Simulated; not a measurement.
**CO: levels of theory**

Aim: for CO, compare levels of theory; the runs are relaxing the atoms and harmonic vibrations.

Program: an electronic-structure code. Level of theory: DFT PBE, Gaussian basis def2-SVP, and further levels as typed in the inputs. These are calculated values, not measurements.

### Step 1. The starting structure

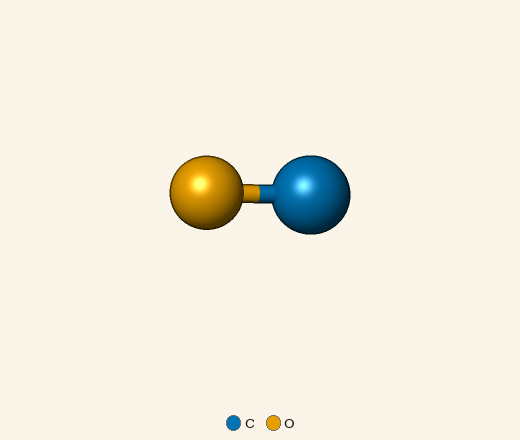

The starting structure, seen from a chosen angle (carbon blue, oxygen amber).

Coordinates:

```xyz
2

C     0.0000    0.0000    0.0000
O     0.0000    0.0000    1.1300
```

### Step 2. Relaxing the atoms: CO

File input.yaml:

```yaml
relax:
  f_tol: 0.001
  max_steps: 200
crystal:
  periodic: [false, false, false]
  atoms:
    - { symbol: C, position_ang: [0.0, 0.0, 0.0] }
    - { symbol: O, position_ang: [0.0, 0.0, 1.13] }
basis:
  gaussian: { orbitals: def2-SVP }
hamiltonian:
  xc: pbe
```

Launch:

```console
$ dft run input.yaml --threads 8 --pin off --max-ram 12288MiB --backend cpu --events-out ev --progress --plain --runs-dir out
```

Standard output, cut to the lines that bear on the results:

```text
Warning: RAYON_NUM_THREADS=8 ignored (pool sized by the plan → 8); use --threads N
[...]
Functional definition: PBE
[...]
301 factors; their error is unknown
[...]
mean field -3077.58421018 eV, -113.0991336625 hartree, gradient 4.0e-5 eV, S^2 0.000000; 0 other end points of the search recorded, 0 dependent functions left out
[...]
reference -3077.58422292 eV, -113.0991341308 hartree; 7, 7 occupied and 21, 21 virtual orbitals, 301 factors
relax step   1: F+E_penalty+E_count = -3077.58421018 eV  Δ(F+E_penalty+E_count) = +0.000e0 eV  max|allowed force component| = 1.422e0 eV/Å  Δτ_max = 0.0000 Å  (22 SCF iters, accepted)
[...]
relax step   2: F+E_penalty+E_count = -3077.59235377 eV  Δ(F+E_penalty+E_count) = -8.144e-3 eV  max|allowed force component| = 6.485e-4 eV/Å  Δτ_max = 0.0058 Å  (25 SCF iters, accepted)
301 factors; their error is unknown
[...]
mean field -3077.59235377 eV, -113.0994329342 hartree, gradient 2.0e-5 eV, S^2 0.000000; 1 other end points of the search recorded, 0 dependent functions left out
[...]
reference -3077.59236652 eV, -113.0994334024 hartree; 7, 7 occupied and 21, 21 virtual orbitals, 301 factors
Total energy: -3077.59236652 eV, -113.0994334024 hartree
Atom 0 at    -0.000000    -0.000000    -0.005807 Å, force    -0.000000     0.000000     0.000648 eV/Å
Atom 1 at     0.000000     0.000000     1.135807 Å, force     0.000000    -0.000000    -0.000648 eV/Å
Dipole moment:     0.000000    -0.000000     0.067449 e Å
```

Run time: 0.82 s. Hardware: 8 threads of Arm Neoverse V2, shared host; peak memory 0.079 GiB.

Relaxation path:

| step | E - E(step 1) (eV) | largest force component (eV/Å) |
| --- | --- | --- |
| 1 | 0.0000 | 1.4224 |
| 2 | -0.0081 | 0.0006 |

Step 1 is the start.

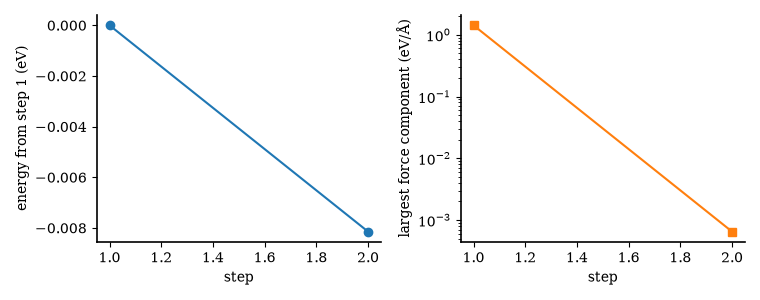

Energy and largest force along the relaxation.

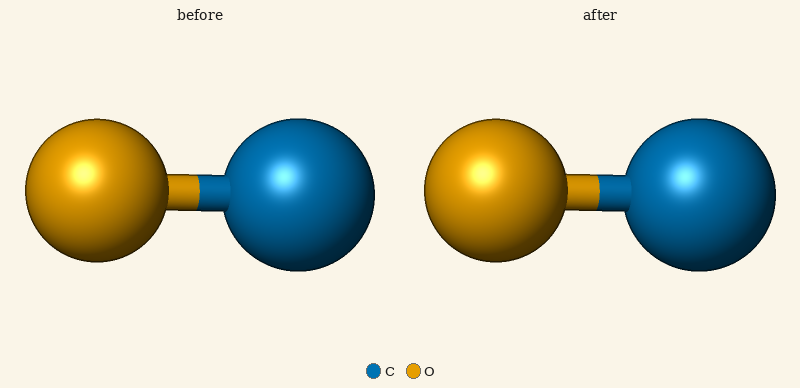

The structure before (left) and after (right) the relaxation, drawn at the same scale. The change is too small to see at this scale.

Before: Bond lengths: C1–O2 1.130 Å.

After: Bond lengths: C1–O2 1.142 Å.

### Step 3. Harmonic vibrations

It takes the final geometry of step 2.

File input.yaml:

```yaml
crystal:
  periodic: [false, false, false]
  atoms:
    - { symbol: C, position_ang: [0.0, 0.0, -0.00580713] }
    - { symbol: O, position_ang: [0.0, 0.0, 1.13580713] }
basis:
  gaussian: { orbitals: def2-SVP }
hamiltonian:
  xc: pbe
phonons: {}
```

Launch:

```console
$ dft run input.yaml --threads 8 --pin off --max-ram 12288MiB --backend cpu --events-out ev --progress --plain --runs-dir out
```

Standard output, cut to the lines that bear on the results:

```text
Warning: RAYON_NUM_THREADS=8 ignored (pool sized by the plan → 8); use --threads N
[...]
[... 1 set-up line as earlier in the session ...]
[...]
301 factors; their error is unknown
[...]
mean field -3077.59235377 eV, -113.0994329342 hartree, gradient 4.6e-5 eV, S^2 0.000000; 0 other end points of the search recorded, 0 dependent functions left out
[...]
reference -3077.59236652 eV, -113.0994334024 hartree; 7, 7 occupied and 21, 21 virtual orbitals, 301 factors
[...]
301 factors; their error is unknown
[...]
reference -3077.59199855 eV, -113.0994198798 hartree; 7, 7 occupied and 21, 21 virtual orbitals, 301 factors
Total energy: -3077.59236652 eV, -113.0994334024 hartree
Atom 0 at     0.000000     0.000000    -0.005807 Å, force    -0.000000     0.000000     0.000649 eV/Å
Atom 1 at     0.000000     0.000000     1.135807 Å, force     0.000000    -0.000000    -0.000649 eV/Å
Dipole moment:     0.000000     0.000000     0.067448 e Å
Vibrations: 2158.78 cm⁻¹, zero-point energy 0.133827 eV
```

Wall time 1 s (8 threads of Arm Neoverse V2, shared host); peak memory 0.073 GiB.

Harmonic frequencies from the force constants, with rigid motions projected out (i: imaginary):

| mode | cm⁻¹ |
| --- | --- |
| 1 | 2159 |

### Step 4. Relaxing the atoms: Hartree-Fock, Gaussian basis def2-TZVPP

File input.yaml:

```yaml
relax:
  f_tol: 0.001
  max_steps: 200
crystal:
  periodic: [false, false, false]
  atoms:
    - { symbol: C, position_ang: [0.0, 0.0, 0.0] }
    - { symbol: O, position_ang: [0.0, 0.0, 1.13] }
basis:
  gaussian: { orbitals: def2-TZVPP }
hamiltonian:
  xc: hf
```

Launch:

```console
$ dft run input.yaml --threads 8 --pin off --max-ram 12288MiB --backend cpu --events-out ev --progress --plain --runs-dir out
```

Standard output, cut to the lines that bear on the results:

```text
Warning: RAYON_NUM_THREADS=8 ignored (pool sized by the plan → 8); use --threads N
[...]
Functional definition: HF
[...]
415 factors; their error is unknown
[...]
mean field -3069.04367329 eV, -112.7852747210 hartree, gradient 8.8e-6 eV, S^2 0.000000; 0 other end points of the search recorded, 0 dependent functions left out
[...]
reference -3069.04367329 eV, -112.7852747210 hartree; 7, 7 occupied and 55, 55 virtual orbitals, 415 factors
[...]
reference -3069.09470087 eV, -112.7871499500 hartree; 7, 7 occupied and 55, 55 virtual orbitals, 415 factors
Total energy: -3069.09470087 eV, -112.7871499500 hartree
Atom 0 at    -0.000000    -0.000000     0.013503 Å, force     0.000000    -0.000000     0.000170 eV/Å
Atom 1 at     0.000000     0.000000     1.116497 Å, force    -0.000000     0.000000    -0.000170 eV/Å
Dipole moment:    -0.000000     0.000000    -0.029087 e Å
```

Wall time 0.52 s (8 threads of Arm Neoverse V2, shared host); peak memory 0.099 GiB.

The steps of the relaxation:

```
step  E - E(step 1) (eV)  largest force component (eV/Å)
   1              0.0000                          3.6654
   2             -0.0504                          0.4384
   3             -0.0510                          0.0258
   4             -0.0510                          0.0002
```

Step 1 is the start.

Before: Bond lengths: C1–O2 1.130 Å.

After: Bond lengths: C1–O2 1.103 Å.

### Step 5. Harmonic vibrations

It takes the final geometry of step 4.

File input.yaml:

```yaml
crystal:
  periodic: [false, false, false]
  atoms:
    - { symbol: C, position_ang: [0.0, 0.0, 0.01350346] }
    - { symbol: O, position_ang: [0.0, 0.0, 1.11649654] }
basis:
  gaussian: { orbitals: def2-TZVPP }
hamiltonian:
  xc: hf
phonons: {}
```

Launch:

```console
$ dft run input.yaml --threads 8 --pin off --max-ram 12288MiB --backend cpu --events-out ev --progress --plain --runs-dir out
```

Standard output, cut to the lines that bear on the results:

```text
Warning: RAYON_NUM_THREADS=8 ignored (pool sized by the plan → 8); use --threads N
[...]
[... 1 set-up line as earlier in the session ...]
[...]
415 factors; their error is unknown
[...]
mean field -3069.09470087 eV, -112.7871499500 hartree, gradient 8.4e-6 eV, S^2 0.000000; 0 other end points of the search recorded, 0 dependent functions left out
[...]
reference -3069.09470087 eV, -112.7871499500 hartree; 7, 7 occupied and 55, 55 virtual orbitals, 415 factors
[...]
415 factors; their error is unknown
[...]
reference -3069.09423419 eV, -112.7871327998 hartree; 7, 7 occupied and 55, 55 virtual orbitals, 415 factors
Total energy: -3069.09470087 eV, -112.7871499500 hartree
Atom 0 at     0.000000     0.000000     0.013503 Å, force     0.000000     0.000000     0.000174 eV/Å
Atom 1 at     0.000000     0.000000     1.116497 Å, force    -0.000000    -0.000000    -0.000174 eV/Å
Dipole moment:    -0.000000    -0.000000    -0.029087 e Å
Vibrations: 2427.29 cm⁻¹, zero-point energy 0.150473 eV
```

Run time: 0.66 s. Hardware: 8 threads of Arm Neoverse V2, shared host; peak memory 0.1 GiB.

Harmonic frequencies from the force constants, with rigid motions projected out (i: imaginary):

| mode | cm⁻¹ |
| --- | --- |
| 1 | 2428 |

### Step 6. Relaxing the atoms: PBE, Gaussian basis def2-TZVPP

File input.yaml:

```yaml
relax:
  f_tol: 0.001
  max_steps: 200
crystal:
  periodic: [false, false, false]
  atoms:
    - { symbol: C, position_ang: [0.0, 0.0, 0.0] }
    - { symbol: O, position_ang: [0.0, 0.0, 1.13] }
basis:
  gaussian: { orbitals: def2-TZVPP }
hamiltonian:
  xc: pbe
```

Launch:

```console
$ dft run input.yaml --threads 8 --pin off --max-ram 12288MiB --backend cpu --events-out ev --progress --plain --runs-dir out
```

Standard output, cut to the lines that bear on the results:

```text
Warning: RAYON_NUM_THREADS=8 ignored (pool sized by the plan → 8); use --threads N
[...]
[... 1 set-up line as earlier in the session ...]
[...]
331 factors; their error is unknown
[...]
mean field -3081.26032801 eV, -113.2342285012 hartree, gradient 4.1e-6 eV, S^2 0.000000; 0 other end points of the search recorded, 0 dependent functions left out
[...]
reference -3081.26034897 eV, -113.2342292713 hartree; 7, 7 occupied and 55, 55 virtual orbitals, 331 factors
[...]
reference -3081.26278431 eV, -113.2343187685 hartree; 7, 7 occupied and 55, 55 virtual orbitals, 331 factors
Total energy: -3081.26278431 eV, -113.2343187685 hartree
Atom 0 at     0.000000    -0.000000    -0.003236 Å, force     0.000000    -0.000000    -0.000527 eV/Å
Atom 1 at    -0.000000     0.000000     1.133236 Å, force    -0.000000     0.000000     0.000527 eV/Å
Dipole moment:    -0.000000     0.000000     0.043703 e Å
```

Run time: 0.41 s. Hardware: 8 threads of Arm Neoverse V2, shared host; peak memory 0.092 GiB.

Step by step:

```csv
step,E - E(step 1) (eV),largest force component (eV/Å)
1,0.0000,0.7579
2,-0.0024,0.0329
3,-0.0024,0.0005
```

Step 1 is the start.

Before: Bond lengths: C1–O2 1.130 Å.

After: Bond lengths: C1–O2 1.136 Å.

### Step 7. Harmonic vibrations

It takes the final geometry of step 6.

File input.yaml:

```yaml
crystal:
  periodic: [false, false, false]
  atoms:
    - { symbol: C, position_ang: [0.0, 0.0, -0.00323575] }
    - { symbol: O, position_ang: [0.0, 0.0, 1.13323575] }
basis:
  gaussian: { orbitals: def2-TZVPP }
hamiltonian:
  xc: pbe
phonons: {}
```

Launch:

```console
$ dft run input.yaml --threads 8 --pin off --max-ram 12288MiB --backend cpu --events-out ev --progress --plain --runs-dir out
```

Standard output, cut to the lines that bear on the results:

```text
Warning: RAYON_NUM_THREADS=8 ignored (pool sized by the plan → 8); use --threads N
[...]
[... 1 set-up line as earlier in the session ...]
[...]
331 factors; their error is unknown
[...]
mean field -3081.26276334 eV, -113.2343179978 hartree, gradient 4.7e-6 eV, S^2 0.000000; 0 other end points of the search recorded, 0 dependent functions left out
[...]
reference -3081.26278431 eV, -113.2343187685 hartree; 7, 7 occupied and 55, 55 virtual orbitals, 331 factors
[...]
331 factors; their error is unknown
[...]
reference -3081.26242347 eV, -113.2343055078 hartree; 7, 7 occupied and 55, 55 virtual orbitals, 331 factors
Total energy: -3081.26278431 eV, -113.2343187685 hartree
Atom 0 at     0.000000     0.000000    -0.003236 Å, force     0.000000    -0.000000    -0.000526 eV/Å
Atom 1 at     0.000000     0.000000     1.133236 Å, force    -0.000000     0.000000     0.000526 eV/Å
Dipole moment:     0.000000    -0.000000     0.043703 e Å
Vibrations: 2129.11 cm⁻¹, zero-point energy 0.131988 eV
```

Run time: 0.97 s. Hardware: 8 threads of Arm Neoverse V2, shared host; peak memory 0.092 GiB.

Harmonic frequencies from the force constants, with rigid motions projected out (i: imaginary):

| mode | cm⁻¹ |
| --- | --- |
| 1 | 2130 |

### Step 8. Relaxing the atoms: r2SCAN, Gaussian basis def2-TZVPP

File input.yaml:

```yaml
relax:
  f_tol: 0.001
  max_steps: 200
crystal:
  periodic: [false, false, false]
  atoms:
    - { symbol: C, position_ang: [0.0, 0.0, 0.0] }
    - { symbol: O, position_ang: [0.0, 0.0, 1.13] }
basis:
  gaussian: { orbitals: def2-TZVPP }
hamiltonian:
  xc: r2scan
```

Launch:

```console
$ dft run input.yaml --threads 8 --pin off --max-ram 12288MiB --backend cpu --events-out ev --progress --plain --runs-dir out
```

Standard output, cut to the lines that bear on the results:

```text
Warning: RAYON_NUM_THREADS=8 ignored (pool sized by the plan → 8); use --threads N
[...]
Functional definition: r2SCAN
[...]
331 factors; their error is unknown
[...]
mean field -3083.01138811 eV, -113.2985787728 hartree, gradient 7.2e-6 eV, S^2 0.000000; 0 other end points of the search recorded, 0 dependent functions left out
[...]
reference -3083.01139404 eV, -113.2985789909 hartree; 7, 7 occupied and 55, 55 virtual orbitals, 331 factors
[...]
reference -3083.01179891 eV, -113.2985938695 hartree; 7, 7 occupied and 55, 55 virtual orbitals, 331 factors
Total energy: -3083.01179891 eV, -113.2985938695 hartree
Atom 0 at     0.000000    -0.000000     0.001295 Å, force    -0.000000    -0.000000    -0.000035 eV/Å
Atom 1 at    -0.000000     0.000000     1.128705 Å, force     0.000000     0.000000     0.000035 eV/Å
Dipole moment:    -0.000000     0.000000     0.036855 e Å
```

Run time: 0.97 s. Hardware: 8 threads of Arm Neoverse V2, shared host; peak memory 0.099 GiB.

Step by step:

| step | energy from step 1 (eV) | largest force component (eV/Å) |
| --- | --- | --- |
| 1 | 0.0000 | 0.3117 |
| 2 | -0.0004 | 0.0055 |
| 3 | -0.0004 | 0.0000 |

Step 1 is the start.

Before: Bond lengths: C1–O2 1.130 Å.

After: Bond lengths: C1–O2 1.127 Å.

### Step 9. Harmonic vibrations

It takes the final geometry of step 8.

File input.yaml:

```yaml
crystal:
  periodic: [false, false, false]
  atoms:
    - { symbol: C, position_ang: [0.0, 0.0, 0.00129513] }
    - { symbol: O, position_ang: [0.0, 0.0, 1.12870487] }
basis:
  gaussian: { orbitals: def2-TZVPP }
hamiltonian:
  xc: r2scan
phonons: {}
```

Launch:

```console
$ dft run input.yaml --threads 8 --pin off --max-ram 12288MiB --backend cpu --events-out ev --progress --plain --runs-dir out
```

Standard output, cut to the lines that bear on the results:

```text
Warning: RAYON_NUM_THREADS=8 ignored (pool sized by the plan → 8); use --threads N
[...]
[... 1 set-up line as earlier in the session ...]
[...]
331 factors; their error is unknown
[...]
mean field -3083.01179298 eV, -113.2985936514 hartree, gradient 7.0e-6 eV, S^2 0.000000; 0 other end points of the search recorded, 0 dependent functions left out
[...]
reference -3083.01179891 eV, -113.2985938695 hartree; 7, 7 occupied and 55, 55 virtual orbitals, 331 factors
[...]
reference -3083.01141698 eV, -113.2985798338 hartree; 7, 7 occupied and 55, 55 virtual orbitals, 331 factors
Total energy: -3083.01179891 eV, -113.2985938695 hartree
Atom 0 at     0.000000     0.000000     0.001295 Å, force    -0.000000    -0.000000    -0.000034 eV/Å
Atom 1 at     0.000000     0.000000     1.128705 Å, force     0.000000     0.000000     0.000034 eV/Å
Dipole moment:     0.000000    -0.000000     0.036854 e Å
Vibrations: 2194.22 cm⁻¹, zero-point energy 0.136024 eV
```

It took 1.8 s on 8 threads of Arm Neoverse V2, shared host; peak memory 0.098 GiB.

Harmonic frequencies from the force constants, with rigid motions projected out (i: imaginary):

| mode | cm⁻¹ |
| --- | --- |
| 1 | 2195 |

### Step 10. Relaxing the atoms: B3LYP, Gaussian basis def2-TZVPP

File input.yaml:

```yaml
relax:
  f_tol: 0.001
  max_steps: 200
crystal:
  periodic: [false, false, false]
  atoms:
    - { symbol: C, position_ang: [0.0, 0.0, 0.0] }
    - { symbol: O, position_ang: [0.0, 0.0, 1.13] }
basis:
  gaussian: { orbitals: def2-TZVPP }
hamiltonian:
  xc: { name: B3LYP }
```

Launch:

```console
$ dft run input.yaml --threads 8 --pin off --max-ram 12288MiB --backend cpu --events-out ev --progress --plain --runs-dir out
```

Standard output, cut to the lines that bear on the results:

```text
Warning: RAYON_NUM_THREADS=8 ignored (pool sized by the plan → 8); use --threads N
[...]
Functional definition: B3LYP
[...]
331 factors; their error is unknown
[...]
mean field -3084.74968647 eV, -113.3624600594 hartree, gradient 7.8e-5 eV, S^2 0.000000; 0 other end points of the search recorded, 0 dependent functions left out
[...]
reference -3084.74983410 eV, -113.3624654846 hartree; 7, 7 occupied and 55, 55 virtual orbitals, 331 factors
[...]
reference -3084.75142976 eV, -113.3625241241 hartree; 7, 7 occupied and 55, 55 virtual orbitals, 331 factors
Total energy: -3084.75142976 eV, -113.3625241241 hartree
Atom 0 at     0.000000    -0.000000     0.002556 Å, force     0.000000    -0.000000    -0.000067 eV/Å
Atom 1 at    -0.000000     0.000000     1.127444 Å, force    -0.000000     0.000000     0.000067 eV/Å
Dipole moment:    -0.000000    -0.000000     0.022273 e Å
```

It took 0.52 s on 8 threads of Arm Neoverse V2, shared host; peak memory 0.099 GiB.

The steps of the relaxation:

| step | energy from step 1 (eV) | largest force component (eV/Å) |
| --- | --- | --- |
| 1 | 0.0000 | 0.6207 |
| 2 | -0.0016 | 0.0053 |
| 3 | -0.0016 | 0.0001 |

Step 1 is the start.

Before: Bond lengths: C1–O2 1.130 Å.

After: Bond lengths: C1–O2 1.125 Å.

### Step 11. Harmonic vibrations

It takes the final geometry of step 10.

File input.yaml:

```yaml
crystal:
  periodic: [false, false, false]
  atoms:
    - { symbol: C, position_ang: [0.0, 0.0, 0.00255564] }
    - { symbol: O, position_ang: [0.0, 0.0, 1.12744436] }
basis:
  gaussian: { orbitals: def2-TZVPP }
hamiltonian:
  xc: { name: B3LYP }
phonons: {}
```

Launch:

```console
$ dft run input.yaml --threads 8 --pin off --max-ram 12288MiB --backend cpu --events-out ev --progress --plain --runs-dir out
```

Standard output, cut to the lines that bear on the results:

```text
Warning: RAYON_NUM_THREADS=8 ignored (pool sized by the plan → 8); use --threads N
[...]
[... 1 set-up line as earlier in the session ...]
[...]
331 factors; their error is unknown
[...]
mean field -3084.75128222 eV, -113.3625187022 hartree, gradient 6.0e-6 eV, S^2 0.000000; 0 other end points of the search recorded, 0 dependent functions left out
[...]
reference -3084.75142976 eV, -113.3625241241 hartree; 7, 7 occupied and 55, 55 virtual orbitals, 331 factors
[...]
331 factors; their error is unknown
[...]
reference -3084.75104082 eV, -113.3625098306 hartree; 7, 7 occupied and 55, 55 virtual orbitals, 331 factors
Total energy: -3084.75142976 eV, -113.3625241241 hartree
Atom 0 at     0.000000     0.000000     0.002556 Å, force     0.000000    -0.000000    -0.000068 eV/Å
Atom 1 at     0.000000     0.000000     1.127444 Å, force    -0.000000     0.000000     0.000068 eV/Å
Dipole moment:     0.000000     0.000000     0.022273 e Å
Vibrations: 2214.02 cm⁻¹, zero-point energy 0.137252 eV
```

Wall time 1.2 s (8 threads of Arm Neoverse V2, shared host); peak memory 0.1 GiB.

Harmonic frequencies from the force constants, with rigid motions projected out (i: imaginary):

| mode | cm⁻¹ |
| --- | --- |
| 1 | 2215 |

### Step 12. Relaxing the atoms: PBE0, Gaussian basis def2-TZVPP

File input.yaml:

```yaml
relax:
  f_tol: 0.001
  max_steps: 200
crystal:
  periodic: [false, false, false]
  atoms:
    - { symbol: C, position_ang: [0.0, 0.0, 0.0] }
    - { symbol: O, position_ang: [0.0, 0.0, 1.13] }
basis:
  gaussian: { orbitals: def2-TZVPP }
hamiltonian:
  xc: pbe0
```

Launch:

```console
$ dft run input.yaml --threads 8 --pin off --max-ram 12288MiB --backend cpu --events-out ev --progress --plain --runs-dir out
```

Standard output, cut to the lines that bear on the results:

```text
Warning: RAYON_NUM_THREADS=8 ignored (pool sized by the plan → 8); use --threads N
[...]
Functional definition: PBE0
[...]
331 factors; their error is unknown
[...]
mean field -3081.16912024 eV, -113.2308766775 hartree, gradient 2.4e-5 eV, S^2 0.000000; 0 other end points of the search recorded, 0 dependent functions left out
[...]
reference -3081.16913621 eV, -113.2308772643 hartree; 7, 7 occupied and 55, 55 virtual orbitals, 331 factors
[...]
reference -3081.17186061 eV, -113.2309773842 hartree; 7, 7 occupied and 55, 55 virtual orbitals, 331 factors
Total energy: -3081.17186061 eV, -113.2309773842 hartree
Atom 0 at    -0.000000    -0.000000     0.003306 Å, force     0.000000    -0.000000     0.000125 eV/Å
Atom 1 at     0.000000     0.000000     1.126694 Å, force    -0.000000     0.000000    -0.000125 eV/Å
Dipole moment:     0.000000     0.000000     0.026595 e Å
```

Run time: 0.58 s. Hardware: 8 threads of Arm Neoverse V2, shared host; peak memory 0.099 GiB.

Step by step:

```
step  E - E(step 1) (eV)  largest force component (eV/Å)
   1              0.0000                          0.8176
   2             -0.0027                          0.0080
   3             -0.0027                          0.0001
```

Step 1 is the start.

Before: Bond lengths: C1–O2 1.130 Å.

After: Bond lengths: C1–O2 1.123 Å.

### Step 13. Harmonic vibrations

It takes the final geometry of step 12.

File input.yaml:

```yaml
crystal:
  periodic: [false, false, false]
  atoms:
    - { symbol: C, position_ang: [0.0, 0.0, 0.00330606] }
    - { symbol: O, position_ang: [0.0, 0.0, 1.12669394] }
basis:
  gaussian: { orbitals: def2-TZVPP }
hamiltonian:
  xc: pbe0
phonons: {}
```

Launch:

```console
$ dft run input.yaml --threads 8 --pin off --max-ram 12288MiB --backend cpu --events-out ev --progress --plain --runs-dir out
```

Standard output, cut to the lines that bear on the results:

```text
Warning: RAYON_NUM_THREADS=8 ignored (pool sized by the plan → 8); use --threads N
[...]
[... 1 set-up line as earlier in the session ...]
[...]
331 factors; their error is unknown
[...]
mean field -3081.17184466 eV, -113.2309767981 hartree, gradient 2.3e-5 eV, S^2 0.000000; 0 other end points of the search recorded, 0 dependent functions left out
[...]
reference -3081.17186061 eV, -113.2309773842 hartree; 7, 7 occupied and 55, 55 virtual orbitals, 331 factors
[...]
331 factors; their error is unknown
[...]
reference -3081.17146322 eV, -113.2309627804 hartree; 7, 7 occupied and 55, 55 virtual orbitals, 331 factors
Total energy: -3081.17186061 eV, -113.2309773842 hartree
Atom 0 at     0.000000     0.000000     0.003306 Å, force     0.000000    -0.000000     0.000125 eV/Å
Atom 1 at     0.000000     0.000000     1.126694 Å, force    -0.000000     0.000000    -0.000125 eV/Å
Dipole moment:     0.000000     0.000000     0.026595 e Å
Vibrations: 2239.46 cm⁻¹, zero-point energy 0.138829 eV
```

Wall time 1.1 s (8 threads of Arm Neoverse V2, shared host); peak memory 0.099 GiB.

Harmonic frequencies from the force constants, with rigid motions projected out (i: imaginary):

| mode | cm⁻¹ |
| --- | --- |
| 1 | 2240 |

(Part 1 of 2 ends here.)
